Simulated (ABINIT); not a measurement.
# A GW chain in ABINIT: WS2 (Tungstenite), part 2 of 3

Aim: the G0W0 gap of WS2 (Tungstenite) on PBE with spin-orbit coupling, step by step.

ABINIT 10.8.3; PBE and many-body steps on it, plane waves. Known limits of the many-body steps: not at the basis limit; screening head approximate; coarse k mesh.

So far. Step 2 (Ground state): The gap is indirect, with the least direct gap 0.71 eV higher.

## Step 3: Bands along the symmetry lines

Level of this step: DFT, PBE with spin-orbit coupling, plane waves, norm-conserving pseudopotentials (ABINIT).

The cheap functional maps the bands first; the places of the edges decide which points the dearer methods must see.

File run.abi:

```
acell 3*1.0 Angstrom
rprim 
  3.153199999992 0.000000000002 0.000000000000
  -1.576599999998 2.730751303206 0.000000000000
  0.000000000000 0.000000000000 12.323000000000
ntypat 2
znucl 74 16
natom 6
typat 1 1 2 2 2 2
xred 
  0.333333333333 0.666666666667 0.250000000000
  0.666666666667 0.333333333333 0.750000000000
  0.333333333333 0.666666666667 0.622500000000
  0.666666666667 0.333333333333 0.122500000000
  0.333333333333 0.666666666667 0.877500000000
  0.666666666667 0.333333333333 0.377500000000
pp_dirpath "pseudos"
pseudos "W.upf, S.upf"
ecut 31
nspinor 2
iscf -2
irdden 1
kptopt 0
nkpt 39
kpt 
  0.00000000 0.00000000 0.00000000
  0.12500000 0.00000000 0.00000000
  0.25000000 0.00000000 0.00000000
  0.37500000 0.00000000 0.00000000
  0.50000000 0.00000000 0.00000000
  0.45833333 0.08333333 0.00000000
  0.41666666 0.16666666 0.00000000
  0.37500000 0.25000000 0.00000000
  0.33333333 0.33333333 0.00000000
  0.25000000 0.25000000 0.00000000
  0.16666666 0.16666666 0.00000000
  0.08333333 0.08333333 0.00000000
  0.00000000 0.00000000 0.00000000
  0.00000000 0.00000000 0.12500000
  0.00000000 0.00000000 0.25000000
  0.00000000 0.00000000 0.37500000
  0.00000000 0.00000000 0.50000000
  0.12500000 0.00000000 0.50000000
  0.25000000 0.00000000 0.50000000
  0.37500000 0.00000000 0.50000000
  0.50000000 0.00000000 0.50000000
  0.45833333 0.08333333 0.50000000
  0.41666666 0.16666666 0.50000000
  0.37500000 0.25000000 0.50000000
  0.33333333 0.33333333 0.50000000
  0.25000000 0.25000000 0.50000000
  0.16666666 0.16666666 0.50000000
  0.08333333 0.08333333 0.50000000
  0.00000000 0.00000000 0.50000000
  0.50000000 0.00000000 0.50000000
  0.50000000 0.00000000 0.37500000
  0.50000000 0.00000000 0.25000000
  0.50000000 0.00000000 0.12500000
  0.50000000 -0.00000000 0.00000000
  0.33333333 0.33333333 0.50000000
  0.33333333 0.33333333 0.37500000
  0.33333333 0.33333333 0.25000000
  0.33333333 0.33333333 0.12500000
  0.33333333 0.33333333 0.00000000
istwfk *1
nband 68
nbdbuf 6
tolwfr 1e-08
nstep 40
prtwf 0
prtvol 0
indata_prefix "in"
outdata_prefix "out"
tmpdata_prefix "tmp"
```

Started as:

```sh
> OMP_NUM_THREADS=1 mpirun -n 8 abinit run.abi > log
```

Numbers of over 12 decimals in the logs are rounded to 6 here.

Output:

```text
.Version 10.8.3 of ABINIT. v10.8.2 released Aug 2026.

 Symmetries : space group P6_3/m m c (#194); Bravais hP (primitive hexag.)
[... echo of the input left out ...]
== DATASET  1 ==================================================================
-   mpi_nproc: 8, omp_nthreads: 1 (-1 if OMP is not activated)

--- !DatasetInfo
iteration_state: {dtset: 1, }
dimensions: {natom: 6, nkpt: 39, mband: 68, nsppol: 1, nspinor: 2, nspden: 1, mpw: 5986, }
cutoff_energies: {ecut:  31.0, pawecutdg:  -1.0, }
electrons: {nelect:   5.20000000E+01, charge:   0.00000000E+00, occopt:   1.00000000E+00, tsmear:   1.00000000E-02, }

 Real(R)+Recip(G) space primitive vectors, cartesian coordinates (Bohr,Bohr^-1):
 R(1)=  5.9586844  0.0000000  0.0000000  G(1)=  0.1678223  0.0968922  0.0000000
 R(2)= -2.9793422  5.1603721  0.0000000  G(2)=  0.0000000  0.1937845  0.0000000
 R(3)=  0.0000000  0.0000000 23.2870950  G(3)=  0.0000000  0.0000000  0.0429422
 Unit cell volume ucvol=  7.1605555E+02 bohr^3
 Angles (23,13,12)=  9.00000000E+01  9.00000000E+01  1.20000000E+02 degrees

 getcut: wavevector=  0.0000  0.0000  0.0000  ngfft=  30  30 120
         ecut(hartree)=     31.000   => boxcut(ratio)=   2.01023

--- Pseudopotential description ------------------------------------------------
- W Generated using ONCVPSP code by D. R. Hamann
- 74.00000  14.00000  180416                  znucl, zion, pspdat
12 -101130 3 -1 1396                          pspcod,pspxc,lmax,lloc,mmax
     nproj     2     4     3     4
     spin-orbit psp
        nprojso     4     4     4
  pspatm : epsatm=   11.68472403
         --- l  ekb(1:nproj) -->
             0    1.841239   13.002951
             1    8.989828    1.410628    0.003697    0.000473
             2    4.465715    0.513051    0.002186
             3   51.939043    0.891205    0.007244    0.001949
  spin-orbit 1    0.931175   -0.397074    0.045096   -0.005317
  spin-orbit 2   -0.101391    0.093029    0.015072   -0.000042
  spin-orbit 3    7.288450   -0.052198    0.027487   -0.006945
 pspatm: atomic psp has been read  and splines computed

- S Generated using ONCVPSP code by D. R. Hamann
- 16.00000   6.00000  180416                  znucl, zion, pspdat
12 -101130 2 -1 1146                          pspcod,pspxc,lmax,lloc,mmax
     nproj     2     3     2     0
     spin-orbit psp
        nprojso     3     3     0
  pspatm : epsatm=    9.02154350
         --- l  ekb(1:nproj) -->
             0    0.574336    6.763597
             1    3.228904    0.888476    0.000329
             2   -3.547470   -0.986489
  spin-orbit 1    0.096764   -0.027776    0.009511
  spin-orbit 2    0.001615    0.000361   -0.000189
 pspatm: atomic psp has been read  and splines computed

--------------------------------------------------------------------------------

================================================================================
 prteigrs : about to open file out_EIG
[...]
4.8593E-01  4.8593E-01
[...]
Non-SCF case, kpt   38 (  0.33333  0.33333  0.12500), residuals and eigenvalues=
[...]
5.3923E-01  5.4048E-01
 Non-SCF case, kpt   39 (  0.33333  0.33333  0.00000), residuals and eigenvalues=
[...]
3.9741E-01  3.9741E-01  4.2646E-01  4.2646E-01  4.6217E-01  4.6217E-01
  4.7494E-01  4.7494E-01  4.8198E-01  4.8198E-01  5.3043E-01  5.3067E-01
  5.4157E-01  5.4454E-01

--- !ResultsGS
iteration_state: {dtset: 1, }
comment   : Summary of ground state results
lattice_vectors:
- [  5.9586844,   0.0000000,   0.0000000, ]
- [ -2.9793422,   5.1603721,   0.0000000, ]
- [  0.0000000,   0.0000000,  23.2870950, ]
lattice_lengths: [   5.95868,    5.95868,   23.28710, ]
lattice_angles: [ 90.000,  90.000, 120.000, ] # degrees, (23, 13, 12)
lattice_volume:   7.1605555E+02
convergence: {deltae:  0.000E+00, res2:  0.000E+00, residm:  9.981E-09, diffor:  0.000E+00, }
etotal    :  -1.96319348E+02
entropy   :   0.00000000E+00
fermie    :   3.50353833E-01
cartesian_stress_tensor: null
pressure_GPa: null
xred      :
- [  3.3333E-01,   6.6667E-01,   2.5000E-01,  W]
- [  6.6667E-01,   3.3333E-01,   7.5000E-01,  W]
- [  3.3333E-01,   6.6667E-01,   6.2250E-01,  S]
- [  6.6667E-01,   3.3333E-01,   1.2250E-01,  S]
- [  3.3333E-01,   6.6667E-01,   8.7750E-01,  S]
- [  6.6667E-01,   3.3333E-01,   3.7750E-01,  S]
cartesian_forces: null
force_length_stats: {min: null, max: null, mean: null, }

 Integrated electronic density in atomic spheres:
 ------------------------------------------------
 Atom  Sphere_radius  Integrated_density
[...]
================================================================================

 ----iterations are completed or convergence reached----

 Mean square residual over all n,k,spin=   54.453E-10; max=  99.814E-10
 reduced coordinates (array xred) for    6 atoms
[...]
0.333333333333      0.666666666667      0.877500000000
       0.666666666667      0.333333333333      0.377500000000

 cartesian coordinates (angstrom) at end:
[...]
length scales=  1.889726125908  1.889726125908  1.889726125908 bohr
              =  1.000000000000  1.000000000000  1.000000000000 angstroms
 prteigrs : about to open file out_EIG
 Eigenvalues (hartree) for nkpt=  39  k points:
 kpt#   1, nband= 68, wtk=  1.00000, kpt=  0.0000  0.0000  0.0000 (reduced coord)
[...]
kpt#   2, nband= 68, wtk=  1.00000, kpt=  0.1250  0.0000  0.0000 (reduced coord)
[...]
kpt#   3, nband= 68, wtk=  1.00000, kpt=  0.2500  0.0000  0.0000 (reduced coord)
[...]
kpt#  38, nband= 68, wtk=  1.00000, kpt=  0.3333  0.3333  0.1250 (reduced coord)
[...]
0.52958    0.53055    0.53923    0.54048
 kpt#  39, nband= 68, wtk=  1.00000, kpt=  0.3333  0.3333  0.0000 (reduced coord)
[...]
0.31791    0.31791    0.33508    0.33508    0.39568    0.39568    0.39741    0.39741
   0.42646    0.42646    0.46217    0.46217    0.47494    0.47494    0.48198    0.48198
   0.53043    0.53067    0.54157    0.54454

== END DATASET(S) ==============================================================
================================================================================

 -outvars: echo values of variables after computation  --------
            nband          68
             nkpt          39
          spgroup         194
 [... the other variables as echoed above ...]

 Calculation completed.
```

It took 4.1 min on 8 MPI ranks of Arm Neoverse V1, shared host; peak memory 1.1 GiB; 33 min of CPU time.

This step gave:

* gap: 0.9353 eV
* k of the valence top: 0, 0, 0
* k of the conduction bottom: 0.1667, 0.1667, 0
* least direct gap: 1.649 eV

The gap is 0.935 eV, as in the run before at this level.

The electronic bands at the labelled points (eV, zero at the top of the highest filled band):

```csv
point,band 49,band 50,band 51,band 52,band 53,band 54,band 55,band 56
Γ,-1.20,-1.20,0.00,0.00,2.19,2.19,2.21,2.21
M,-1.59,-1.59,-1.51,-1.51,2.22,2.22,2.26,2.26
K,-0.88,-0.88,-0.42,-0.42,1.23,1.23,1.28,1.28
Γ,-1.20,-1.20,0.00,0.00,2.19,2.19,2.21,2.21
A,-0.32,-0.32,-0.32,-0.32,2.21,2.21,2.21,2.21
L,-1.56,-1.56,-1.56,-1.56,2.24,2.24,2.24,2.24
H,-0.87,-0.87,-0.46,-0.46,1.24,1.24,1.28,1.28
A,-0.32,-0.32,-0.32,-0.32,2.21,2.21,2.21,2.21
jump to L,-1.56,-1.56,-1.56,-1.56,2.24,2.24,2.24,2.24
M,-1.59,-1.59,-1.51,-1.51,2.22,2.22,2.26,2.26
jump to H,-0.87,-0.87,-0.46,-0.46,1.24,1.24,1.28,1.28
K,-0.88,-0.88,-0.42,-0.42,1.23,1.23,1.28,1.28
```

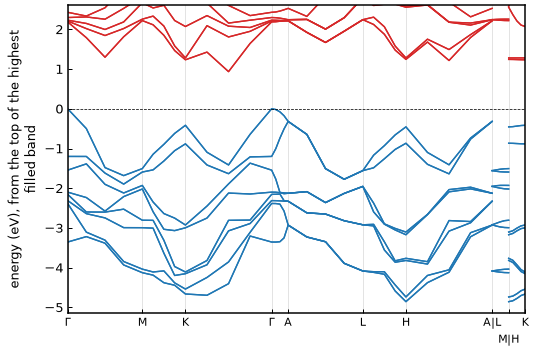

Electronic bands along the path; lines of filled and empty bands in two colours.

## Step 4: Empty states on the mesh, 3×3×1 mesh, 266 bands

The sums over transitions need many empty states on a uniform mesh; this step solves for them.

File run.abi:

```
acell 3*1.0 Angstrom
rprim 
  3.153199999992 0.000000000002 0.000000000000
  -1.576599999998 2.730751303206 0.000000000000
  0.000000000000 0.000000000000 12.323000000000
ntypat 2
znucl 74 16
natom 6
typat 1 1 2 2 2 2
xred 
  0.333333333333 0.666666666667 0.250000000000
  0.666666666667 0.333333333333 0.750000000000
  0.333333333333 0.666666666667 0.622500000000
  0.666666666667 0.333333333333 0.122500000000
  0.333333333333 0.666666666667 0.877500000000
  0.666666666667 0.333333333333 0.377500000000
pp_dirpath "pseudos"
pseudos "W.upf, S.upf"
ecut 31
nspinor 2
ngkpt 3 3 1
nshiftk 1
shiftk 0 0 0
kptopt 1
chksymbreak 0
iscf -2
irdden 1
istwfk *1
nband 266
nbdbuf 24
tolwfr 1e-09
nstep 60
prtvol 0
indata_prefix "in"
outdata_prefix "out"
tmpdata_prefix "tmp"
```

Output:

```text
.Version 10.8.3 of ABINIT. v10.8.2 released Aug 2026.

 Symmetries : space group P6_3/m m c (#194); Bravais hP (primitive hexag.)
[... echo of the input left out ...]
== DATASET  1 ==================================================================
-   mpi_nproc: 8, omp_nthreads: 1 (-1 if OMP is not activated)
-    --> not optimal distribution: autoparal keyword recommended in input file <--

--- !DatasetInfo
iteration_state: {dtset: 1, }
dimensions: {natom: 6, nkpt: 3, mband: 266, nsppol: 1, nspinor: 2, nspden: 1, mpw: 5917, }
cutoff_energies: {ecut:  31.0, pawecutdg:  -1.0, }
electrons: {nelect:   5.20000000E+01, charge:   0.00000000E+00, occopt:   1.00000000E+00, tsmear:   1.00000000E-02, }

 Real(R)+Recip(G) space primitive vectors, cartesian coordinates (Bohr,Bohr^-1):
 R(1)=  5.9586844  0.0000000  0.0000000  G(1)=  0.1678223  0.0968922  0.0000000
 R(2)= -2.9793422  5.1603721  0.0000000  G(2)=  0.0000000  0.1937845  0.0000000
 R(3)=  0.0000000  0.0000000 23.2870950  G(3)=  0.0000000  0.0000000  0.0429422
 Unit cell volume ucvol=  7.1605555E+02 bohr^3
 Angles (23,13,12)=  9.00000000E+01  9.00000000E+01  1.20000000E+02 degrees

 getcut: wavevector=  0.0000  0.0000  0.0000  ngfft=  30  30 120
         ecut(hartree)=     31.000   => boxcut(ratio)=   2.01023

--- Pseudopotential description ------------------------------------------------
- W Generated using ONCVPSP code by D. R. Hamann
- 74.00000  14.00000  180416                  znucl, zion, pspdat
12 -101130 3 -1 1396                          pspcod,pspxc,lmax,lloc,mmax
     nproj     2     4     3     4
     spin-orbit psp
        nprojso     4     4     4
  pspatm : epsatm=   11.68472403
         --- l  ekb(1:nproj) -->
             0    1.841239   13.002951
             1    8.989828    1.410628    0.003697    0.000473
             2    4.465715    0.513051    0.002186
             3   51.939043    0.891205    0.007244    0.001949
  spin-orbit 1    0.931175   -0.397074    0.045096   -0.005317
  spin-orbit 2   -0.101391    0.093029    0.015072   -0.000042
  spin-orbit 3    7.288450   -0.052198    0.027487   -0.006945
 pspatm: atomic psp has been read  and splines computed

- S Generated using ONCVPSP code by D. R. Hamann
- 16.00000   6.00000  180416                  znucl, zion, pspdat
12 -101130 2 -1 1146                          pspcod,pspxc,lmax,lloc,mmax
     nproj     2     3     2     0
     spin-orbit psp
        nprojso     3     3     0
  pspatm : epsatm=    9.02154350
         --- l  ekb(1:nproj) -->
             0    0.574336    6.763597
             1    3.228904    0.888476    0.000329
             2   -3.547470   -0.986489
  spin-orbit 1    0.096764   -0.027776    0.009511
  spin-orbit 2    0.001615    0.000361   -0.000189
 pspatm: atomic psp has been read  and splines computed

--------------------------------------------------------------------------------

[...]
4.91E-10  9.11E-10  5.45E-10  8.41E-10  4.64E-10  6.63E-10  5.37E-10  6.35E-10
  5.23E-10  5.78E-10  4.29E-10  5.15E-10  3.81E-10  4.85E-10  4.24E-10  5.73E-10
  2.56E-10  3.31E-10  2.26E-10  3.25E-10  2.62E-10  4.26E-10  2.62E-10  3.98E-10
[...]
3.53E-06  1.47E-05
 -2.3843E+00 -2.3843E+00 -2.3843E+00 -2.3843E+00 -1.3326E+00 -1.3326E+00
 -1.3326E+00 -1.3326E+00 -9.7596E-01 -9.7596E-01 -9.7595E-01 -9.7595E-01
 -9.6952E-01 -9.6952E-01 -9.6952E-01 -9.6952E-01 -2.2512E-01 -2.2512E-01
[...]
2.0463E+00  2.0463E+00  2.0477E+00  2.0477E+00  2.0534E+00  2.0534E+00
  2.0557E+00  2.0557E+00  2.0609E+00  2.0609E+00  2.0705E+00  2.0705E+00
  2.1009E+00  2.1009E+00
 prteigrs : prtvol=0 or 1, do not print more k-points.

--- !ResultsGS
iteration_state: {dtset: 1, }
comment   : Summary of ground state results
lattice_vectors:
- [  5.9586844,   0.0000000,   0.0000000, ]
- [ -2.9793422,   5.1603721,   0.0000000, ]
- [  0.0000000,   0.0000000,  23.2870950, ]
lattice_lengths: [   5.95868,    5.95868,   23.28710, ]
lattice_angles: [ 90.000,  90.000, 120.000, ] # degrees, (23, 13, 12)
lattice_volume:   7.1605555E+02
convergence: {deltae:  0.000E+00, res2:  0.000E+00, residm:  9.929E-10, diffor:  0.000E+00, }
etotal    :  -1.96319348E+02
entropy   :   0.00000000E+00
fermie    :   3.50353833E-01
cartesian_stress_tensor: null
pressure_GPa: null
xred      :
- [  3.3333E-01,   6.6667E-01,   2.5000E-01,  W]
- [  6.6667E-01,   3.3333E-01,   7.5000E-01,  W]
- [  3.3333E-01,   6.6667E-01,   6.2250E-01,  S]
- [  6.6667E-01,   3.3333E-01,   1.2250E-01,  S]
- [  3.3333E-01,   6.6667E-01,   8.7750E-01,  S]
- [  6.6667E-01,   3.3333E-01,   3.7750E-01,  S]
cartesian_forces: null
force_length_stats: {min: null, max: null, mean: null, }

 Integrated electronic density in atomic spheres:
 ------------------------------------------------
 Atom  Sphere_radius  Integrated_density
[...]
================================================================================

 ----iterations are completed or convergence reached----

 Mean square residual over all n,k,spin=   49.448E-11; max=  99.289E-11
 reduced coordinates (array xred) for    6 atoms
[...]
0.333333333333      0.666666666667      0.877500000000
       0.666666666667      0.333333333333      0.377500000000

 cartesian coordinates (angstrom) at end:
    1     -1.33e-12     1.820501     3.080750
[...]
5     -1.33e-12     1.820501    10.813432
    6      1.576600     0.910250     4.651933
 length scales=  1.889726125908  1.889726125908  1.889726125908 bohr
              =  1.000000000000  1.000000000000  1.000000000000 angstroms
 prteigrs : about to open file out_EIG
 Eigenvalues (hartree) for nkpt=   3  k points:
 kpt#   1, nband=266, wtk=  0.11111, kpt=  0.0000  0.0000  0.0000 (reduced coord)
[...]
2.02284    2.02284    2.04081    2.04081    2.04631    2.04631    2.04769    2.04769
   2.05341    2.05342    2.05567    2.05567    2.06091    2.06091    2.07054    2.07054
   2.10088    2.10089
 prteigrs : prtvol=0 or 1, do not print more k-points.

== END DATASET(S) ==============================================================
================================================================================

 -outvars: echo values of variables after computation  --------
            nband         266
             nkpt           3
          spgroup         194
 [... the other variables as echoed above ...]

 Calculation completed.
```

Elapsed: 4.6 min, on 8 MPI ranks; peak memory 0.79 GiB; 37 min of CPU time.

This step gave:

```yaml
gap: 1.233 eV
k_of_the_valence_top: 0, 0, 0
k_of_the_conduction_bottom: 0.3333, 0.3333, 0
least_direct_gap: 1.649 eV
k_points_computed: 3
lowest_point_of_the_top_converged_band_above_the_valence_top: 42.55 eV
```

On this mesh the gap is 1.233 eV. The earlier step found 0.935 eV, so this mesh misses an edge.

## Step 5: Screening, 3×3×1 mesh, 242 bands, screening to 119.7 eV

The RPA dielectric matrix is built and inverted for each q.

This step: RPA screening on PBE with spin-orbit coupling, plane waves, norm-conserving pseudopotentials.

run.abi, as its differences from that of step 4:

```diff
@@ -25,10 +25,11 @@
 chksymbreak 0
-iscf -2
-irdden 1
 istwfk *1
-nband 266
-nbdbuf 24
-tolwfr 1e-09
-nstep 60
-prtvol 0
+occopt 1
+irdwfk 1
+optdriver 3
+nband 242
+ecuteps 4.4
+inclvkb 0
+awtr 1
+symchi 1
 indata_prefix "in"
```

Output:

```text
.Version 10.8.3 of ABINIT. v10.8.2 released Aug 2026.

 Symmetries : space group P6_3/m m c (#194); Bravais hP (primitive hexag.)
[... echo of the input left out ...]
== DATASET  1 ==================================================================
-   mpi_nproc: 8, omp_nthreads: 1 (-1 if OMP is not activated)

--- !DatasetInfo
iteration_state: {dtset: 1, }
dimensions: {natom: 6, nkpt: 3, mband: 242, nsppol: 1, nspinor: 2, nspden: 1, mpw: 5917, }
cutoff_energies: {ecut:  31.0, pawecutdg:  -1.0, }
electrons: {nelect:   5.20000000E+01, charge:   0.00000000E+00, occopt:   1.00000000E+00, tsmear:   1.00000000E-02, }

 SCREENING: Calculation of the susceptibility and dielectric matrices

 Based on a program developped by R.W. Godby, V. Olevano, G. Onida, and L. Reining.
 Incorporated in ABINIT by V. Olevano, G.-M. Rignanese, and M. Torrent.
.Using double precision arithmetic ; gwpc =  8

[... cell and pseudopotentials left out ...]
--------------------------------------------------------------------------------

 ==== K-mesh for the wavefunctions ====
 Number of points in the irreducible wedge :     3
[... list of points left out ...]
 Together with 24 symmetry operations and time-reversal symmetry
 yields     9 points in the full Brillouin Zone.

 ==== Q-mesh for the screening function ====
 Number of points in the irreducible wedge :     3
[... list of points left out ...]
 Together with 24 symmetry operations and time-reversal symmetry
 yields     9 points in the full Brillouin Zone.

 setmesh: FFT mesh size selected  =    20x   20x   90
          total number of points  =        36000

 vcoul_init : cutoff-mode = AUXILIARY_FUNCTION
 q-points for optical limit:   1
     1)      0.000010    0.000020    0.000030

- screening: taking advantage of time-reversal symmetry
- Maximum band index for partially occupied states nbvw = 52
- Remaining bands to be divided among processors   nbcw = 190
- Number of bands treated by each node ~23

 Number of electrons calculated from density =   52.0000; Expected =   52.0000
 average of density, n =  0.072620
 r_s =    1.4869
 omega_plasma =   25.9946 [eV]

 calculating chi0 at frequencies [eV] :
  1    0.000000E+00    0.000000E+00
  2    0.000000E+00    2.599465E+01

--------------------------------------------------------------------------------
  q-point number  1        q = ( 0.000000, 0.000000, 0.000000) [r.l.u.]
--------------------------------------------------------------------------------
[... chi0 elements left out ...]
 For q-point:  0.000010 0.000020 0.000030
  dielectric constant =  18.9811
  dielectric constant without local fields =  21.3430

  Average fulfillment of the sum rule on Im[epsilon] for q-point    1 :     76.33  [%]
[... wings left out ...]
  q-point number  2        q = ( 0.333333, 0.000000, 0.000000) [r.l.u.]
--------------------------------------------------------------------------------
[... chi0 elements left out ...]
  Average fulfillment of the sum rule on Im[epsilon] for q-point    2 :     71.59  [%]

 [... 1 further q-points ...]
```

Elapsed: 38 s, on 8 MPI ranks; peak memory 2.9 GiB; 5 min of CPU time.

This step gave:

* ε∞ with local fields, on this mesh, along the program's q direction: 18.98
* the same without local fields: 21.34
* plasma frequency: 25.99 eV
* plane waves in the screening matrix: 315

Local fields lower ε∞ by 11 %. On a Γ-centred mesh this coarse the value itself is usually too large, while a short band sum pulls it down.

(Part 2 of 3 ends here.)

[Paths, hosts, dates, memory and timing lines, banners, echoed tables and standing remarks are left out of the program output.]

[Logs are printed without paths, hosts, clocks, repeated set-up lines and the standing remarks that a program may print on its own settings, such as how far it seeks lower states.]

[Runs of the session that timed out or met a known fault of the program may be left out.]

[Hosts, paths, dates, database ids (printed as entryN), source tags and the programs' standing remarks are cut or masked in the printed files.]

[G0W0 gaps are taken among the corrected bands and points alone; a level outside them can change the order at an edge.]

[Where the unnamed code stands beside ABINIT at settings called matched, ABINIT's density can come from a denser mesh and the files from another edition; pairs whose starting gaps differed by over 0.03 eV were left out, so agreement reads better than it is.]
